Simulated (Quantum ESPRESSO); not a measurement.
**Fixed-spin-moment curve of MnSb**

Aim: the energy of MnSb as a function of the total spin moment of its primitive cell.

Program: Quantum ESPRESSO 7.5. Level of theory: PBE; plane waves with GBRV 1.5 PBE potentials, no spin-orbit coupling. Results are calculated unless marked as measured.

**1. The starting structure**

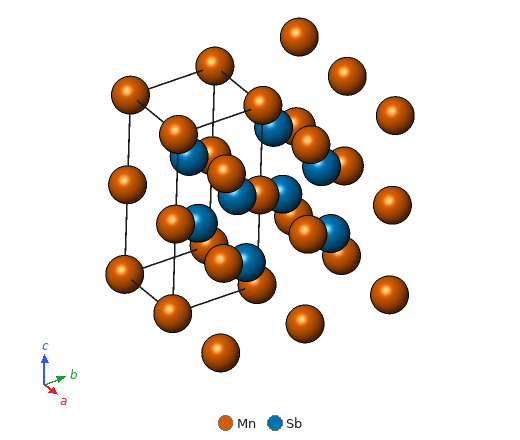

The cell as given, slightly off an axis (manganese orange, antimony blue). 2×2×1 cells are drawn. Some periodic images of atoms are drawn too.

The lattice constants were typed from memory of published values and not checked against a source.

**2. The free run**

pw.in reads:

```
&CONTROL
  calculation = 'scf'
  prefix = 'pwscf'
  outdir = './tmp'
  pseudo_dir = './pseudo'
  disk_io = 'nowf'
/
&SYSTEM
  ibrav = 0
  celldm(1) = 8
  nat = 4
  ntyp = 2
  ecutwfc = 40
  ecutrho = 280
  nbnd = 43
  occupations = 'smearing'
  smearing = 'fd'
  degauss = 0.00367493
  nspin = 2
  starting_magnetization(1) = 0.2333
  starting_magnetization(2) = 0
/
&ELECTRONS
  conv_thr = 8d-09
  electron_maxstep = 150
  mixing_beta = 0.3
/
ATOMIC_SPECIES
Mn     54.9380 mn_pbe_v1.5.uspp.F.UPF
Sb    121.7600 sb_pbe_v1.4.uspp.F.UPF
CELL_PARAMETERS alat
   0.9750986803069    0.0000000000000    0.0000000000000
  -0.4875493401534    0.8444602598012    0.0000000000000
   0.0000000000000    0.0000000000000    1.3674530669323
ATOMIC_POSITIONS crystal
Mn      0.0000000000    0.0000000000    0.0000000000
Mn      0.0000000000    0.0000000000    0.5000000000
Sb      0.3333333300    0.6666666700    0.2500000000
Sb      0.6666666700    0.3333333300    0.7500000000
K_POINTS automatic
8 8 8 0 0 0
```

The run is started by

```console
OMP_NUM_THREADS=1 mpirun -n 4 pw.x -nk 4 -in pw.in > pw.out
```

What it wrote:

```text
Program PWSCF v.7.5 starts

     Message from routine setup:
     using ibrav=0 with symmetry is DISCOURAGED, use correct ibrav instead

     K-points division:     npool     =       4
     Subspace diagonalization in iterative solution of the eigenvalue problem:

     G-vector sticks info
     --------------------
     sticks:   dense  smooth     PW     G-vecs:    dense   smooth      PW
     Sum        1159     673    199                45629    19665    3211

     Using Slab Decomposition

     bravais-lattice index     =            0
     lattice parameter (alat)  =       8.0000  a.u.
     unit-cell volume          =     576.5144 (a.u.)^3
     number of atoms/cell      =            4
     number of atomic types    =            2
     number of electrons       =        60.00
     number of Kohn-Sham states=           43
     kinetic-energy cutoff     =      40.0000  Ry
     charge density cutoff     =     280.0000  Ry
     scf convergence threshold =      8.0E-09
     mixing beta               =       0.3000
     number of iterations used =            8  plain     mixing
     Exchange-correlation=  SLA  PW   PBX  PBC
                           (   1   4   3   4   0   0   0)

     celldm(1)=   8.000000  celldm(2)=   0.000000  celldm(3)=   0.000000
     celldm(4)=   0.000000  celldm(5)=   0.000000  celldm(6)=   0.000000

     crystal axes: (cart. coord. in units of alat)
               a(1) = (   0.975099   0.000000   0.000000 )
               a(2) = (  -0.487549   0.844460   0.000000 )
               a(3) = (   0.000000   0.000000   1.367453 )

     reciprocal axes: (cart. coord. in units 2 pi/alat)
               b(1) = (  1.025537  0.592094 -0.000000 )
               b(2) = (  0.000000  1.184188  0.000000 )
               b(3) = (  0.000000 -0.000000  0.731287 )

     PseudoPot. # 1 for Mn read from file:
     mn_pbe_v1.5.uspp.F.UPF
     Pseudo is Ultrasoft + core correction, Zval = 15.0
     Generated by new atomic code, or converted to UPF format
     Using radial grid of  859 points,  6 beta functions with:
                l(1) =   0
                l(2) =   0
                l(3) =   1
                l(4) =   1
                l(5) =   2
                l(6) =   2
     Q(r) pseudized with  8 coefficients,  rinner =    0.950   0.950   0.950
                                                       0.950   0.950

     PseudoPot. # 2 for Sb read from file:
     sb_pbe_v1.4.uspp.F.UPF
     Pseudo is Ultrasoft + core correction, Zval = 15.0
     Generated by new atomic code, or converted to UPF format
     Using radial grid of  891 points,  6 beta functions with:
                l(1) =   0
                l(2) =   0
                l(3) =   1
                l(4) =   1
                l(5) =   2
                l(6) =   2
     Q(r) pseudized with  8 coefficients,  rinner =    1.350   1.350   1.350
                                                       1.350   1.350

     atomic species   valence    mass     pseudopotential
     Mn               15.00    54.93800     Mn( 1.00)
     Sb               15.00   121.76000     Sb( 1.00)

     Starting magnetic structure
     atomic species   magnetization
     Mn              0.233
     Sb              0.000

     24 Sym. Ops., with inversion, found (12 have fractional translation)

   Cartesian axes

     site n.     atom                  positions (alat units)
         1        Mn     tau(   1) = (   0.0000000   0.0000000   0.0000000  )
         2        Mn     tau(   2) = (   0.0000000   0.0000000   0.6837265  )
         3        Sb     tau(   3) = (  -0.0000000   0.5629735   0.3418633  )
         4        Sb     tau(   4) = (   0.4875493   0.2814868   1.0255898  )

     number of k points=    50  Fermi-Dirac smearing, width (Ry)=  0.0037
                       cart. coord. in units 2pi/alat
        k(    1) = (   0.0000000   0.0000000   0.0000000), wk =   0.0019531
        k(    2) = (   0.0000000   0.0000000   0.0914108), wk =   0.0039062
        k(    3) = (   0.0000000   0.0000000   0.1828216), wk =   0.0039062
        k(    4) = (   0.0000000   0.0000000   0.2742324), wk =   0.0039062
        k(    5) = (   0.0000000   0.0000000  -0.3656433), wk =   0.0019531
        [... 45 further k-points ...]

     Dense  grid:    45629 G-vectors     FFT dimensions: (  45,  45,  60)

     Smooth grid:    19665 G-vectors     FFT dimensions: (  32,  32,  48)

     Check: negative core charge=   -0.000030
     Generating pointlists ...
     new r_m :   0.2717 (alat units)  2.1735 (a.u.) for type    1
     new r_m :   0.2717 (alat units)  2.1735 (a.u.) for type    2

     Initial potential from superposition of free atoms

     starting charge      56.9998, renormalised to      60.0000
     Starting wfcs are   44 randomized atomic wfcs

     Self-consistent Calculation

     iteration #  1     ecut=    40.00 Ry     beta= 0.30
     Davidson diagonalization with overlap
     ethr =  1.00E-02,  avg # of iterations =  6.0

     total energy              =    -789.33187327 Ry
     estimated scf accuracy    <      11.27413580 Ry

     total magnetization       =     4.17 Bohr mag/cell
     absolute magnetization    =     4.47 Bohr mag/cell

     iteration #  2     ecut=    40.00 Ry     beta= 0.30
     Davidson diagonalization with overlap
     ethr =  1.00E-02,  avg # of iterations =  3.2

     total energy              =    -790.16891529 Ry
     estimated scf accuracy    <      16.52043543 Ry

     total magnetization       =     1.81 Bohr mag/cell
     absolute magnetization    =     2.38 Bohr mag/cell

     iteration #  3     ecut=    40.00 Ry     beta= 0.30
     Davidson diagonalization with overlap
     ethr =  1.00E-02,  avg # of iterations =  2.0

     total energy              =    -792.22379081 Ry
     estimated scf accuracy    <       0.67154329 Ry

     total magnetization       =     6.03 Bohr mag/cell
     absolute magnetization    =     6.53 Bohr mag/cell

     [... further iterations left out ...]

     iteration # 11     ecut=    40.00 Ry     beta= 0.30
     Davidson diagonalization with overlap
     ethr =  1.17E-09,  avg # of iterations =  3.3

     negative rho (up, down):  0.000E+00 1.219E-04

     total energy              =    -792.32351706 Ry
     estimated scf accuracy    <       0.00000230 Ry

     total magnetization       =     6.71 Bohr mag/cell
     absolute magnetization    =     7.60 Bohr mag/cell

     iteration # 12     ecut=    40.00 Ry     beta= 0.30
     Davidson diagonalization with overlap
     ethr =  1.17E-09,  avg # of iterations =  2.7

     negative rho (up, down):  0.000E+00 1.215E-04

     total energy              =    -792.32351770 Ry
     estimated scf accuracy    <       0.00000006 Ry

     total magnetization       =     6.71 Bohr mag/cell
     absolute magnetization    =     7.60 Bohr mag/cell

     iteration # 13     ecut=    40.00 Ry     beta= 0.30
     Davidson diagonalization with overlap
     ethr =  9.89E-11,  avg # of iterations =  2.1

     negative rho (up, down):  0.000E+00 1.222E-04

     total energy              =    -792.32351776 Ry
     estimated scf accuracy    <       0.00000002 Ry

     total magnetization       =     6.71 Bohr mag/cell
     absolute magnetization    =     7.60 Bohr mag/cell

     iteration # 14     ecut=    40.00 Ry     beta= 0.30
     Davidson diagonalization with overlap
     ethr =  4.05E-11,  avg # of iterations =  2.1

     negative rho (up, down):  0.000E+00 1.221E-04

     Magnetic moment per site  (integrated on atomic sphere of radius R)
     atom   1 (R=0.272)  charge= 13.7081  magn=  3.4380
     atom   2 (R=0.272)  charge= 13.7081  magn=  3.4380
     atom   3 (R=0.272)  charge= 12.4635  magn= -0.1268
     atom   4 (R=0.272)  charge= 12.4635  magn= -0.1268

     End of self-consistent calculation

     Number of k-points >= 100: set verbosity='high' to print the bands.

     the Fermi energy is    12.2962 ev

!    total energy              =    -792.32351780 Ry
     estimated scf accuracy    <          9.6E-10 Ry
     smearing contrib. (-TS)   =      -0.00130347 Ry
     internal energy E=F+TS    =    -792.32221433 Ry

     The total energy is F=E-TS. E is the sum of the following terms:
     one-electron contribution =    -396.36766210 Ry
     hartree contribution      =     227.91969759 Ry
     xc contribution           =    -141.48563718 Ry
     ewald contribution        =    -482.38861264 Ry

     total magnetization       =     6.71 Bohr mag/cell
     absolute magnetization    =     7.60 Bohr mag/cell

     convergence has been achieved in  14 iterations

=------------------------------------------------------------------------------=
   JOB DONE.
=------------------------------------------------------------------------------=
```

Elapsed: 48 s, on 4 MPI ranks of AMD EPYC 7B13 (Zen 3), shared host; peak memory 0.61 GiB.

Spin moment in the atom's sphere by atom:

```
atom  spin moment in the atom's sphere (μB)
 Mn1                                   3.44
 Mn2                                   3.44
 Sb3                                  -0.13
 Sb4                                  -0.13
```

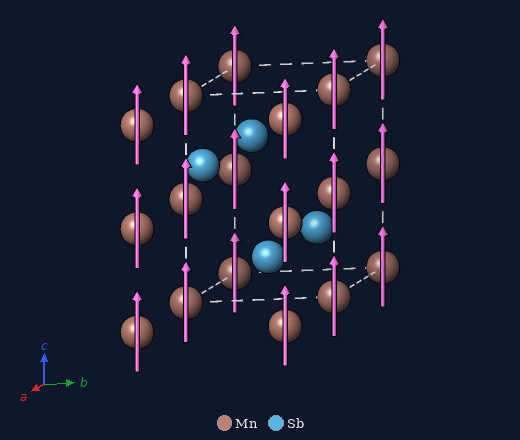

Spin moment in the atom's sphere as arrows, the longest 3.44 μB. Up and down stand for the sign. Arrows give size and sign along the axis of quantisation, drawn up and down the page. 2×1×1 cells are drawn. Some periodic images of atoms are drawn too.

This step gave:

| Item | Value |
| --- | --- |
| smearing term TS | 0.01773 eV |
| magnetization | 6.705 μB |
| absolute magnetization | 7.601 μB |
| final state | ferromagnetic |

**3. Moment fixed at 0 μB**

The two spin channels are filled to separate Fermi energies, so that the total moment meets the target. Half of the up one less the down one is the slope dE/dM.

Changes to pw.in since step 2:

```diff
@@ -14,3 +14,3 @@
   ecutrho = 280
-  nbnd = 43
+  nbnd = 44
   occupations = 'smearing'
@@ -19,4 +19,5 @@
   nspin = 2
-  starting_magnetization(1) = 0.2333
+  starting_magnetization(1) = 0.0117
   starting_magnetization(2) = 0
+  tot_magnetization = 0
 /
```

What it wrote:

```text
     [... lines left out ...]
Program PWSCF v.7.5 starts
     [... lines left out ...]
     number of atoms/cell      =            4
     [... lines left out ...]
     number of electrons       =        60.00 (up:  30.00, down:  30.00)
     number of Kohn-Sham states=           44
     kinetic-energy cutoff     =      40.0000  Ry
     charge density cutoff     =     280.0000  Ry
     scf convergence threshold =      8.0E-09
     [... lines left out ...]
     24 Sym. Ops., with inversion, found (12 have fractional translation)
     [... lines left out ...]
     number of k points=    50  Fermi-Dirac smearing, width (Ry)=  0.0037
     [... lines left out ...]
     iteration # 19     ecut=    40.00 Ry     beta= 0.30
     [... lines left out ...]
     Magnetic moment per site  (integrated on atomic sphere of radius R)
     atom   1 (R=0.272)  charge= 13.7716  magn=  0.0002
     atom   2 (R=0.272)  charge= 13.7716  magn=  0.0002
     atom   3 (R=0.272)  charge= 12.3921  magn= -0.0001
     atom   4 (R=0.272)  charge= 12.3921  magn= -0.0001
     [... lines left out ...]
     the spin up/dw Fermi energies are    11.7758   11.7755 ev
!    total energy              =    -792.17507941 Ry
     estimated scf accuracy    <          4.4E-09 Ry
     smearing contrib. (-TS)   =      -0.00691837 Ry
     [... lines left out ...]
     total magnetization       =     0.00 Bohr mag/cell
     absolute magnetization    =     0.00 Bohr mag/cell
     convergence has been achieved in  19 iterations
```

The job ended after 63 s (4 MPI ranks; peak memory 0.62 GiB).

This step gave:

```yaml
magnetization: 0 μB
absolute_magnetization: 0 μB
half_the_difference_of_the_two_fermi_energies: 0.2 meV
largest_moment: 0 μB
```

**4. Moment fixed at 0.823 μB**

Changes to pw.in since step 3:

```diff
@@ -19,5 +19,5 @@
   nspin = 2
-  starting_magnetization(1) = 0.0117
+  starting_magnetization(1) = 0.0274
   starting_magnetization(2) = 0
-  tot_magnetization = 0
+  tot_magnetization = 0.823
 /
```

What it wrote:

```text
     [... lines left out ...]
Program PWSCF v.7.5 starts
     [... lines left out ...]
     number of atoms/cell      =            4
     [... lines left out ...]
     number of electrons       =        60.00 (up:  30.41, down:  29.59)
     number of Kohn-Sham states=           44
     kinetic-energy cutoff     =      40.0000  Ry
     charge density cutoff     =     280.0000  Ry
     scf convergence threshold =      8.0E-09
     [... lines left out ...]
     24 Sym. Ops., with inversion, found (12 have fractional translation)
     [... lines left out ...]
     number of k points=    50  Fermi-Dirac smearing, width (Ry)=  0.0037
     [... lines left out ...]
     iteration # 24     ecut=    40.00 Ry     beta= 0.30
     [... lines left out ...]
     Magnetic moment per site  (integrated on atomic sphere of radius R)
     atom   1 (R=0.272)  charge= 13.7718  magn=  0.5099
     atom   2 (R=0.272)  charge= 13.7718  magn=  0.5099
     atom   3 (R=0.272)  charge= 12.3954  magn= -0.0481
     atom   4 (R=0.272)  charge= 12.3954  magn= -0.0481
     [... lines left out ...]
     the spin up/dw Fermi energies are    11.6024   11.9524 ev
!    total energy              =    -792.18172773 Ry
     estimated scf accuracy    <          4.2E-09 Ry
     smearing contrib. (-TS)   =      -0.00588109 Ry
     [... lines left out ...]
     total magnetization       =     0.82 Bohr mag/cell
     absolute magnetization    =     1.43 Bohr mag/cell
     convergence has been achieved in  24 iterations
```

Wall time 81 s (4 MPI ranks); peak memory 0.62 GiB.

Spin moment in the atom's sphere by atom:

```
atom  spin moment in the atom's sphere (μB)
 Mn1                                  0.510
 Mn2                                  0.510
 Sb3                                 -0.048
 Sb4                                 -0.048
```

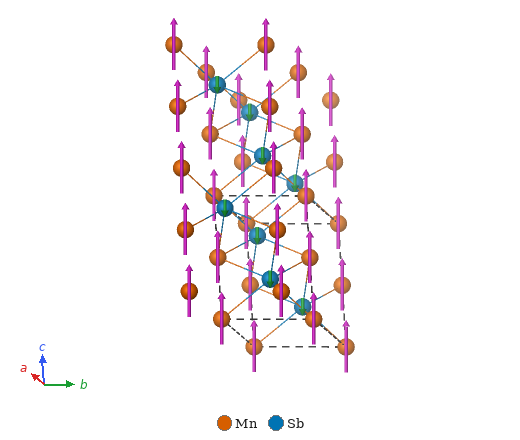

Spin moment in the atom's sphere as arrows, the longest 0.510 μB. Up and down stand for the sign. Arrows give size and sign along the axis of quantisation, drawn up and down the page. Each arrow also spans its atom, so small moments look longer than they are. The two directions have two colours. Bonds to atoms that aren't drawn are left out. 2×1×2 cells are drawn. Some periodic images of atoms are drawn too.

Read from the output:

```
magnetization                                 : 0.823 μB
absolute magnetization                        : 1.429 μB
half the difference of the two Fermi energies : -175 meV
```

**5. Moment fixed at 1.646 μB**

Changes to pw.in since step 4:

```diff
@@ -14,3 +14,3 @@
   ecutrho = 280
-  nbnd = 44
+  nbnd = 45
   occupations = 'smearing'
@@ -19,5 +19,5 @@
   nspin = 2
-  starting_magnetization(1) = 0.0274
+  starting_magnetization(1) = 0.0549
   starting_magnetization(2) = 0
-  tot_magnetization = 0.823
+  tot_magnetization = 1.646
 /
```

What it wrote:

```text
     [... lines left out ...]
Program PWSCF v.7.5 starts
     [... lines left out ...]
     number of atoms/cell      =            4
     [... lines left out ...]
     number of electrons       =        60.00 (up:  30.82, down:  29.18)
     number of Kohn-Sham states=           45
     kinetic-energy cutoff     =      40.0000  Ry
     charge density cutoff     =     280.0000  Ry
     scf convergence threshold =      8.0E-09
     [... lines left out ...]
     24 Sym. Ops., with inversion, found (12 have fractional translation)
     [... lines left out ...]
     number of k points=    50  Fermi-Dirac smearing, width (Ry)=  0.0037
     [... lines left out ...]
     iteration # 20     ecut=    40.00 Ry     beta= 0.30
     [... lines left out ...]
     Magnetic moment per site  (integrated on atomic sphere of radius R)
     atom   1 (R=0.272)  charge= 13.7709  magn=  0.9863
     atom   2 (R=0.272)  charge= 13.7709  magn=  0.9863
     atom   3 (R=0.272)  charge= 12.3985  magn= -0.0882
     atom   4 (R=0.272)  charge= 12.3985  magn= -0.0882
     [... lines left out ...]
     the spin up/dw Fermi energies are    11.5160   12.1379 ev
!    total energy              =    -792.19682873 Ry
     estimated scf accuracy    <          6.7E-09 Ry
     smearing contrib. (-TS)   =      -0.00554350 Ry
     [... lines left out ...]
     total magnetization       =     1.65 Bohr mag/cell
     absolute magnetization    =     2.39 Bohr mag/cell
     convergence has been achieved in  20 iterations
```

Elapsed: 69 s, on 4 MPI ranks; peak memory 0.62 GiB.

Numbers from this step:

- magnetization: 1.646 μB
- absolute magnetization: 2.386 μB
- half the difference of the two Fermi energies: -311 meV
- largest moment: 0.9863 μB

**6. E(M)**

The runs not shown differ in the target, the start and the number of states alone. The point at 6.71 μB is the free run, entered with slope zero.

Table of energy over the lowest by total spin moment:

```
total spin moment (μB a cell)  energy over the lowest (meV a cell)
                         0.00                                 2020
                         0.82                                 1929
                         1.65                                 1724
                         2.47                                 1432
                         3.29                                 1090
                         4.12                                  739
                         4.94                                  418
                         5.76                                  143
                         6.58                                 2.75
                         6.71                                    0
                         7.41                                 91.3
                         8.23                                  484
                         9.05                                 1212
```

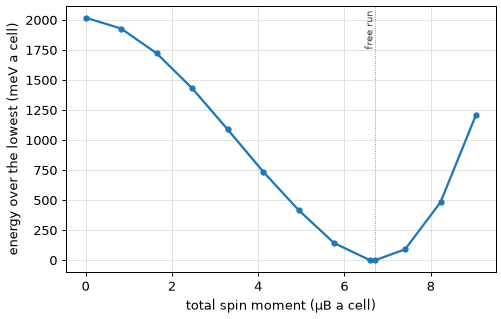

Energy over the lowest, plotted against total spin moment.

The dE/dM by total spin moment:

```
total spin moment (μB a cell)  dE/dM (meV/μB)
                         0.00           0.169
                         0.82            -175
                         1.65            -311
                         2.47            -389
                         3.29            -434
                         4.12            -412
                         4.94            -371
                         5.76            -278
                         6.58           -45.2
                         6.71               0
                         7.41             271
                         8.23             687
                         9.05            1050
```

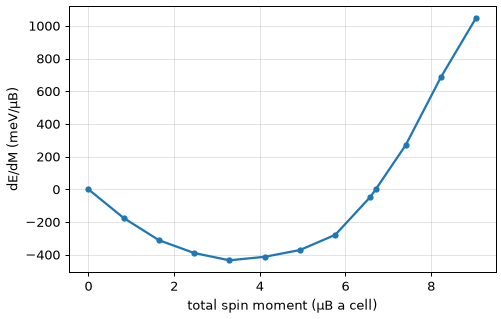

dE/dM against total spin moment.

Table of largest site moment by total spin moment:

```
total spin moment (μB a cell)  largest site moment (μB)
                         0.00                    1.8e-4
                         0.82                     0.510
                         1.65                     0.986
                         2.47                      1.46
                         3.29                      1.92
                         4.12                      2.33
                         4.94                      2.72
                         5.76                      3.09
                         6.58                      3.40
                         6.71                      3.44
                         7.41                      3.66
                         8.23                      3.88
                         9.05                      4.05
```

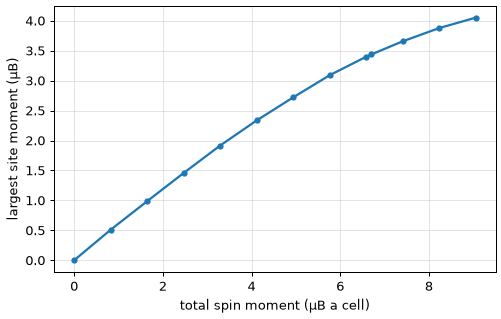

Largest site moment against total spin moment.

**7. Outcome**

```json
{
  "moment of the free run": "6.71 μB a cell",
  "energy at zero total moment": "2020 meV a cell over the lowest",
  "ΔE/ΔM² from the lowest point to 7.41 and to 5.76 μB": "186 and 161 meV/μB²"
}
```

At zero total moment the site moments vanish, so the 2020 meV a cell is the energy of forming them. The points show one minimum alone. All runs start parallel; opposed orders may lie lower.

[Logs and program files are shortened in this print: banners, set-up blocks, solver, clock and traceback lines can be left out without a mark of their own.]

[Logs are printed without paths, hosts, clocks, repeated set-up lines and the standing remarks that a program may print on its own settings, such as how far it seeks lower states.]

[Hosts, paths, dates, database ids (printed as entryN), source tags and the programs' standing remarks are cut or masked in the printed files.]

[Where a cell is said to come from a database of computed structures, the database is the Materials Project.]
